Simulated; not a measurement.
# Vibrations at H_i in MgS (F-43m)

Aim: the vibrational modes that H_i brings to MgS (F-43m) at charge +1. Model: a cell of 90 host atoms with 1 H put in, relaxed beforehand.

Calculated with an electronic-structure code; plane-wave PAW DFT, PBEsol; finite-displacement force constants among the atoms nearest to a defect, the others at rest.

**1. The structure**

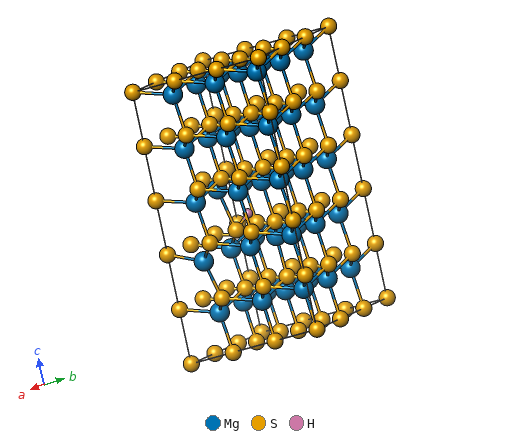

Start, viewed slightly off an axis; magnesium blue, sulfur orange, hydrogen pink. Bonds to atoms that aren't drawn are left out. Some periodic images of atoms are drawn too.

The cell holds 91 atoms: 45 Mg, 45 S and 1 H. Cell: a = 11.989 Å, b = 11.989 Å, c = 19.981 Å, α = 60.0°, β = 60.0°, γ = 60.0°. It derives from MgS (space group F-43m). Nearest the centre at fractional (0.250, 0.583, 0.550): H91 at 2.17 Å, Mg27 at 2.46 Å, Mg57 at 2.49 Å, Mg55 at 2.53 Å, Mg47 at 2.56 Å, S46 at 2.64 Å, S18 at 2.79 Å, S26 at 2.82 Å. The cell carries charge +1.

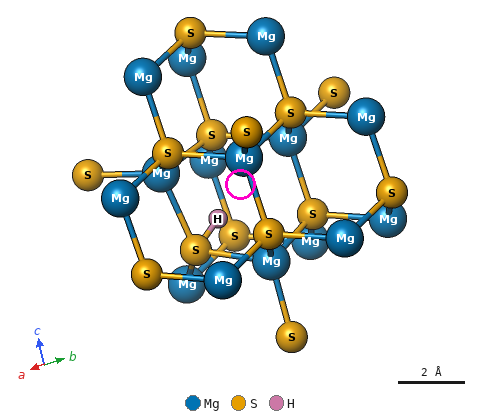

The atoms within 5 Å of the centre. A ring marks the centre wherever it is empty.

The cell's shortest repeat is 12.0 Å.

**2. Vibrational modes, charge +1**

Displacing only the atoms next to the defect is far cheaper than the whole cell and serves for modes that stay there; each atom costs up to six self-consistent solves.

The 6 atoms nearest to the defect's light atom are displaced in turn, the others stay at rest.

phon.qp1/input.yaml reads:

```yaml
crystal:
  lattice:
    - [0.0, 8.4772986, 8.4772986]
    - [8.4772986, 0.0, 8.4772986]
    - [14.128831, 14.128831, 0.0]
  atoms:
    - { symbol: Mg, position: [-0.00062237768, 0.00196516531, 0.00034568531] }
    - { symbol: S, position: [0.08311902833, 0.08542187771, 0.04997121426] }
[... 2 atom lines left out ...]
    - { symbol: Mg, position: [0.00020277713, 8.060027e-05, 0.40081372657] }
    - { symbol: S, position: [0.0812487276, 0.08579157515, 0.45061121186] }
    - { symbol: Mg, position: [0.00023359193, 0.00090135768, 0.60111159572] }
[... 8 atom lines left out ...]
    - { symbol: S, position: [0.08183864774, 0.41901878907, 0.4512099536] }
    - { symbol: Mg, position: [-0.000867452, 0.33234593378, 0.60198259005] }
    - { symbol: S, position: [0.08589924965, 0.4179383009, 0.64911918202] }
    - { symbol: Mg, position: [-0.00081685918, 0.33442228504, 0.80125943336] }
    - { symbol: S, position: [0.08403970398, 0.41849440172, 0.84941426302] }
[... 4 atom lines left out ...]
    - { symbol: Mg, position: [-0.00125524181, 0.66983104489, 0.39931144054] }
    - { symbol: S, position: [0.08183156671, 0.75092987803, 0.45127704097] }
    - { symbol: Mg, position: [-0.00086269572, 0.66890583332, 0.60207213463] }
    - { symbol: S, position: [0.08381856965, 0.75156376236, 0.65060732438] }
    - { symbol: Mg, position: [-0.00022243987, 0.66820512255, 0.8010421251] }
[... 5 atom lines left out ...]
    - { symbol: Mg, position: [0.33168080746, 0.00224234611, 0.40057689293] }
[... 1 atom line left out ...]
    - { symbol: Mg, position: [0.33248707807, -0.00026081176, 0.60159318791] }
    - { symbol: S, position: [0.41874424699, 0.07912824337, 0.65226626921] }
[... 6 atom lines left out ...]
    - { symbol: Mg, position: [0.32893793973, 0.32882367819, 0.39565724887] }
    - { symbol: S, position: [0.38643294788, 0.42766596973, 0.45726566981] }
    - { symbol: Mg, position: [0.33296547549, 0.32292054559, 0.61485199894] }
    - { symbol: S, position: [0.4189673571, 0.41879171497, 0.65198439999] }
    - { symbol: Mg, position: [0.33320581368, 0.33420848185, 0.80286000623] }
[... 4 atom lines left out ...]
    - { symbol: S, position: [0.41658961747, 0.75394145403, 0.2483061741] }
    - { symbol: Mg, position: [0.32894827136, 0.6868213095, 0.3955941944] }
    - { symbol: S, position: [0.41701063734, 0.75205605132, 0.45105159706] }
    - { symbol: Mg, position: [0.33257067588, 0.66888572123, 0.6015600136] }
    - { symbol: S, position: [0.41730748978, 0.75104190661, 0.65065040794] }
[... 8 atom lines left out ...]
    - { symbol: Mg, position: [0.66797816062, -0.00222251397, 0.60342290957] }
[... 7 atom lines left out ...]
    - { symbol: Mg, position: [0.70750322846, 0.3207601477, 0.39292444822] }
    - { symbol: S, position: [0.74833309538, 0.42019406252, 0.45227089747] }
    - { symbol: Mg, position: [0.66814636124, 0.3323127258, 0.60331936978] }
[... 7 atom lines left out ...]
    - { symbol: Mg, position: [0.66660492953, 0.67156045842, 0.39939146422] }
[... 1 atom line left out ...]
    - { symbol: Mg, position: [0.66650253356, 0.66764283414, 0.60124542435] }
    - { symbol: S, position: [0.75085785623, 0.74948288795, 0.6511850634] }
    - { symbol: Mg, position: [0.66656629467, 0.66713331003, 0.80159011122] }
[... 1 atom line left out ...]
    - { symbol: H, position: [0.24756957968, 0.46334174717, 0.49808201143] }
  host:
    repeats: [3, 3, 5]
    atoms:
      - { symbol: Mg, position: [0.0, 0.0, 0.0] }
      - { symbol: S, position: [0.25, 0.25, 0.25] }
total_charge: 1
basis:
  ecutwfc: 420
  xc_grid: 2
hamiltonian:
  xc: pbesol
kpoints:
  mp_grid: { grid: [1, 1, 1] }
scf:
  occupations: { method: fermi_dirac, width: 0.01 }
  max_iter: 60
output: {}
checkpoint:
  read: "../qp1.relax_smeared.run"
  write: "../phon.qp1.run"
  compress: false
  write_wavefunctions: false
  write_every: 100000
phonons:
  supercell: [1, 1, 1]
  displaced_sites: [17, 44, 45, 46, 54, 90]
```

Run with:

```bash
dft run input.yaml --threads 4 --pin off --max-ram 7536MiB --backend cpu --events-out ev --progress --plain --runs-dir out
```

Numbers of over 12 decimals in the logs are rounded to 6 here.

The log of the run:

```text
[... repeated set-up lines and file paths are left out, and long positions are rounded to six places ...]
Engine: dft, x86_64-unknown-linux-gnu
Pseudopotentials: kind: paw
Pseudopotential: Mg, paw, valence charge 10, recommended cutoff 420 eV (normal), Mg.paw
Pseudopotential: S, paw, valence charge 6, recommended cutoff 420 eV (normal), S.paw
Pseudopotential: H, paw, valence charge 1, recommended cutoff 420 eV (normal), H.paw
Functional definition: PBEsol
  exchange = pbesol_x
  correlation = pbesol_c
Crystal: 91 atoms, lattice volume = 2030.725 Å³
Basis set: ecut = 420 eV, 39527 PW (Γ), exchange–correlation on 162×162×270 points (8 copies of the dense FFT grid, shifted against one another)
Bands: 451, of which v1, the nominal top of the filled ones, is band 360 counted from 1 (359 counted from 0)
Symmetry: 1 space group operations
k-points: 1
Non-local potential: Mg, projectors of the file, l = 0: 3, l = 1: 2, l = 2: 1
Non-local potential: S, projectors of the file, l = 0: 2, l = 1: 2, l = 2: 2
Non-local potential: H, projectors of the file, l = 0: 2, l = 1: 1
PAW form: soft (Blöchl's): semilocal exchange-correlation on the pseudo side does not see the compensation charge
PAW frozen core: Mg, regenerated for the run's functional, and the local potential with it (the file was generated under x = pbe(κ = 0.804, μ = 0.219515), c = pbe(β = 0.066725))
PAW frozen core: S, regenerated for the run's functional, and the local potential with it (the file was generated under x = pbe(κ = 0.804, μ = 0.219515), c = pbe(β = 0.066725))
PAW one-centre angular grid: Mg, 110 points (default); XC on 64 Gauss nodes
PAW one-centre angular grid: S, 110 points (default); XC on 64 Gauss nodes
PAW one-centre angular grid: H, 110 points (default); XC on 64 Gauss nodes
Initial density: read from a saved state, or passed on in memory by an earlier SCF of this step, an earlier step, the calling program or the single point that the run made first
Initial wavefunctions: those read from a saved state, or passed on in memory by an earlier step or the calling program
Functional: x = pbesol(κ = 0.804, μ = 0.123457), c = pbesol(β = 0.046)
iter 1 solved again at ethr=1.00e-12 eV; its pass at ethr=3.10e-3 eV (dr2=5.56e-9 eV) is discarded
SCF iter   1: F=—  HF=-126006.519815 eV  |F-HF|=—  |Δ(HF+E_count)|=         —  Δρ=4.00e-7  dr2=5.60e-9  ethr=1.00e-12  ⟨swp⟩=3.0  Hψ=1588  notcnv=0
preconditioner: auto → Resta (q_TF=auto, 2.295 Å⁻¹)  ε∞=3.6  [insulator: Δε(μ)=3.186 eV  Ē_g=9.702 eV  σ=0.010 eV  W_gap=1.00  n_scr=418 (ndim 8)  ℏωp=15.6 eV  f_vac=0.019  D(μ)=0.00/eV (n_scr^D=0)  ε∞_Penn≈3.6]
SCF iter   2: F=—  HF=-126006.519815 eV  |F-HF|=—  |Δ(HF+E_count)|=   1.05e-9  Δρ=2.33e-7  dr2=2.08e-9  ethr=1.00e-12  ⟨swp⟩=2.0  Hψ=564  notcnv=0
SCF iter   3: F=—  HF=-126006.519815 eV  |F-HF|=—  |Δ(HF+E_count)|=   1.24e-9  Δρ=6.73e-8  dr2=2.17e-10  ethr=1.00e-12  ⟨swp⟩=2.0  Hψ=500  notcnv=0
SCF iter   4: F=-126006.519815 eV  HF=-126006.519815 eV  |F-HF|=0.00e0  |Δ(HF+E_count)|=  1.46e-10  Δρ=1.16e-8  dr2=3.64e-12  ethr=1.00e-12  ⟨swp⟩=4.0  Hψ=1488  notcnv=0
SCF 1 converged in 4 iterations: F = -126006.519815 eV  dr2 = 3.64e-12
[...]
SCF 2 converged in 7 iterations: F = -126006.519794 eV  dr2 = 9.15e-13
[...]
SCF 3 converged in 8 iterations: F = -126006.519792 eV  dr2 = 2.34e-12
[...]
SCF 4 converged in 7 iterations: F = -126006.519792 eV  dr2 = 1.22e-12
[...]
SCF 5 converged in 8 iterations: F = -126006.519791 eV  dr2 = 2.17e-12
[...]
SCF 6 converged in 7 iterations: F = -126006.519795 eV  dr2 = 9.60e-13
[...]
SCF 7 converged in 8 iterations: F = -126006.519791 eV  dr2 = 2.28e-12
[...]
SCF 8 converged in 7 iterations: F = -126006.519778 eV  dr2 = 2.61e-12
[...]
SCF 9 converged in 7 iterations: F = -126006.519800 eV  dr2 = 4.64e-12
[...]
SCF 10 converged in 7 iterations: F = -126006.519807 eV  dr2 = 1.83e-12
[...]
SCF 11 converged in 8 iterations: F = -126006.519794 eV  dr2 = 1.67e-12
[...]
SCF 12 converged in 7 iterations: F = -126006.519800 eV  dr2 = 2.39e-12
[...]
SCF 13 converged in 7 iterations: F = -126006.519779 eV  dr2 = 5.14e-12
[...]
SCF 14 converged in 7 iterations: F = -126006.519786 eV  dr2 = 2.91e-12
[...]
SCF 33 converged in 7 iterations: F = -126006.519765 eV  dr2 = 2.23e-12
[...]
SCF 34 converged in 7 iterations: F = -126006.519791 eV  dr2 = 3.42e-12
[...]
SCF 35 converged in 7 iterations: F = -126006.519792 eV  dr2 = 2.55e-12
[...]
SCF 36 converged in 7 iterations: F = -126006.519769 eV  dr2 = 4.32e-12
[...]
SCF 37 converged in 6 iterations: F = -126006.519789 eV  dr2 = 6.17e-12
SCF converged after 4 iterations
Free energy (F): -126006.519815 eV
Harris-Foulkes:  -126006.519815 eV  (|F-HF|=0.00e0)
Internal energy: -126006.519815 eV  (E = F + TS)
E sigma→0 (E₀):  -126006.519815 eV
Fermi energy:    4.805556 eV
--- Per-component energies (eV) ---
  E_band       = -16568.501645
  E_kinetic    = 8288.003332
  E_local      = -84723.172376  (includes V_loc(G=0)·N_el)
  E_nonlocal   = 5598.772660
  E_hartree    = 30672.951781
  E_xc         = -5654.550661
  E_vxc        = -5655.892555  (∫ρ·V_xc dr)
  E_paw        = -38942.865719  (= ΣΔE_a)
  E_vpaw       = -1422.115072  (= ΣTr[D̂ρ^β])
  E_aug_tail   = -0.001196  (compensation charges beyond the density's cutoff)
  E_ewald      = -41251.094156
  E_core_change = 5.436521  (= ΣΔE_core)
  E_smearing   = -0.000000  (= −TS)
  E_closure    = -0.000000  (closes the sum)
  E_deformation_potential = 10.547283  (in the stress; not in F)
  Σ components = -126006.519815   (vs F -126006.519815, Δ=0.00e0)
--- Forces (eV/Å), atoms counted from 1 ---
  atom   1  Mg    -0.00001430     0.00023585    -0.00018299
  atom   2  S     -0.00003211     0.00035416     0.00018571
  [... 15 atoms left out ...]
  atom  18  S      0.00039456     0.00005214     0.00077200
  [... 7 atoms left out ...]
  atom  26  S     -0.00063403     0.00130096     0.00004405
  atom  27  Mg     0.00010607     0.00008473    -0.00001854
  atom  28  S     -0.00064630    -0.00008035    -0.00024853
  [... 17 atoms left out ...]
  atom  46  S      0.00551746    -0.00019865    -0.00400036
  atom  47  Mg     0.00002594    -0.00156547     0.00060927
  [... 7 atoms left out ...]
  atom  55  Mg     0.00129893    -0.00150522     0.00106895
  atom  56  S     -0.00024001    -0.00015726    -0.00106453
  atom  57  Mg    -0.00003513     0.00029966     0.00017278
  [... 33 atoms left out ...]
  atom  91  H     -0.00453158     0.00263352     0.00410518
  max |Σ_I F_I| component: 1.48e-6 eV/Å
--- Band table (eV) ---
  k-point 0: bands = ["-70.9913", "-70.6103", "-70.5461", "-70.5444", [... 443 left out ...] "10.8349", "10.8393", "10.8481", "10.8599"]
--- Phonons: 36 displaced members + reference (amplitude 0.0025 Å, Σ member SCF iterations 246) ---
  symmetry images taken by strict's conditions (phonons.symmetry_images: auto; settled by no image being taken that strict refuses)
  force constants formed among 6 of 91 sites (S 17, Mg 44, S 45, Mg 46, Mg 54, H 90); the other 85 at rest. The modes move the named sites alone.
  the frequencies, the zero-point energy and the sums are of the block with the acoustic sum rule laid on its rows. Row sums over every site: 5.6e-4 eV/Å² at the most
  transpose residual: 6.3e-5 eV/Å²
  largest component of a force at the reference: 5.5e-3 eV/Å on a named site, 1.9e-3 eV/Å on a site at rest
  frequencies among the named sites at Γ of the cell (cm⁻¹): 109.41 128.23 133.64 171.26 223.75 234.40 248.19 262.14 263.28 269.17 292.12 295.37 308.20 314.48 332.62 401.40 405.07 2373.94
  unstable modes among the named sites: 0
  frequencies as built, with no sum rule (cm⁻¹): 109.41 128.22 133.60 171.25 223.74 234.40 248.18 262.13 263.27 269.11 292.11 295.36 308.20 314.46 332.62 401.40 404.87 2373.94
  zero-point energy: 0.419480 eV/cell   skipped modes (ω ≤ 0): 0
  not written: the harmonic force-constant file, the file of eigenvectors (these modes' are written with the force constants), the density of states and the dispersion, which are of every site
```

Run time: 3.3 min. Hardware: 4 threads of AMD EPYC 9R45, shared host; peak memory 2.9 GiB.

The column dr2 measures how far the density is from self-consistency, as an energy; F and HF (Harris–Foulkes) agree once it is small.

Frequencies (cm⁻¹): 109, 128, 134, 171, 224, 234, 248, 262, 263, 269, 292, 295, 308, 314, 333, 401, 405, 2374.

The highest modes, neighbours within 0.3 cm⁻¹ together, with the atoms that hold the largest share of the mass-weighted motion:

| mode (cm⁻¹) | modes | mostly on | share |
| --- | --- | --- | --- |
| 2374 | 1 | H91 | 0.97 |
| 405 | 1 | H91 | 0.81 |
| 401 | 1 | H91 | 0.67 |
| 333 | 1 | S18 and 3 Mg | 0.91 |
| 314 | 1 | Mg47 | 0.87 |
| 308 | 1 | 2 Mg atoms | 0.98 |
| 295 | 1 | 3 Mg atoms | 0.99 |
| 292 | 1 | 3 Mg atoms | 0.81 |
| 269 | 1 | 3 Mg atoms | 0.77 |
| 263 | 1 | Mg45 | 0.66 |
| 262 | 1 | Mg55 | 0.57 |
| 248 | 1 | S18 | 0.96 |

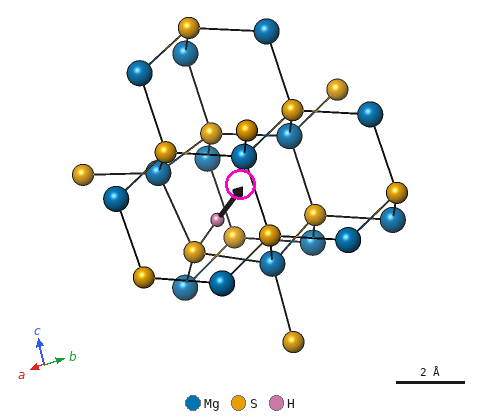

Displacements in the mode at 2374 cm⁻¹; arrows are exaggerated. A ring marks the centre wherever it is empty.

The same force constants with one atom's mass changed (harmonic; one of equivalent atoms and modes; a selection: the three modes with most weight on each atom were tried, and rows pass where the shift fits the atom's share). 0.113 u is the muon, whose zero-point motion makes the harmonic value poor.

| atom | mass (u) | new mass (u) | mode (cm⁻¹) | with the new mass (cm⁻¹) | old over new |
| --- | --- | --- | --- | --- | --- |
| H91 | 1.008 | 0.113 | 2374 | 6984 | 0.340 |
| H91 | 1.008 | 2.014 | 2374 | 1704 | 1.393 |
| H91 | 1.008 | 2.014 | 405 | 329 | 1.231 |
| H91 | 1.008 | 2.014 | 401 | 353 | 1.138 |
| H91 | 1.008 | 3.016 | 2374 | 1413 | 1.680 |
| Mg47 | 24.305 | 25.983 | 333 | 328 | 1.013 |
| Mg47 | 24.305 | 25.983 | 314 | 306 | 1.028 |
| Mg47 | 24.305 | 25.983 | 224 | 220 | 1.017 |
| S46 | 32.060 | 33.968 | 134 | 132 | 1.016 |
| S46 | 32.060 | 33.968 | 128 | 126 | 1.019 |
| S46 | 32.060 | 33.968 | 109 | 107 | 1.019 |

**3. Outcome**

```
atoms displaced      : 6
highest modes        : 2374, 405, 401, 333 cm⁻¹
highest mode lies on : H91, share 0.97
```

What this shows: The highest mode among the displaced atoms lies at 2374 cm⁻¹, with a share of 0.97 on H91. More than 3 % above the host's highest zone-centre mode (423 cm⁻¹, from a linear-response run of the host's unit cell, which may be at another functional or a lower cutoff, so it is good to some per cent) lie 2374 cm⁻¹ (H91). A mode above the host's spectrum can't spread into the crystal, and holding atoms can only lower the highest mode, so that one is local unless the host has higher modes off the zone centre. In the relaxed cell the nearest neighbours of H91 are S46 at 1.38 Å, Mg47 at 2.46 Å and S18 at 2.59 Å. Deuterium moves the 2374 cm⁻¹ mode to 1704 cm⁻¹, a ratio of 1.393 against √2 = 1.414 for a hydrogen on a fixed wall. These values are harmonic: anharmonicity lowers a free stretch of hydrogen by some per cent, and for hydrogen in a short hydrogen bond or a bridge it is much larger. Limits: harmonic modes at zero temperature, the far atoms held, one cell of 91 atoms sampled at the zone centre, and PBEsol's own bond lengths, which move frequencies by a few per cent.

[Logs are printed without paths, hosts, clocks, repeated set-up lines and the standing remarks that a program may print on its own settings, such as how far it seeks lower states.]

[Hosts, paths, dates, database ids (printed as entryN), source tags and the programs' standing remarks are cut or masked in the printed files.]

[For some hosts the program warned that the k-mesh of the response run may be too coarse for force constants and the static dielectric constant; such warnings are not shown here.]
